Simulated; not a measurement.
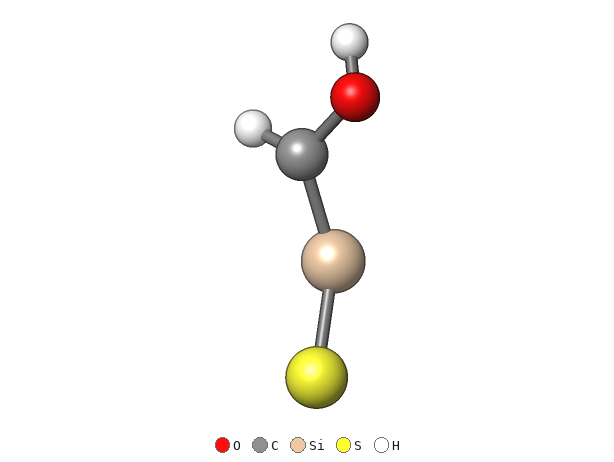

Computed geometry: PBE0-D4/def2-TZVP optimisation. No frequency run is at hand to confirm it as a minimum. Properties computed with RKS PBE0-D4/def2-TZVP.

Estimate the dipole moment.

4.84 D.

Timing: a run of the PBE0-D4/def2-TZVP relaxation behind this (6 atoms in its input) needed 33 s on 2 threads of Arm Neoverse V2. The host was shared, so the time is rough. The program was a development build.
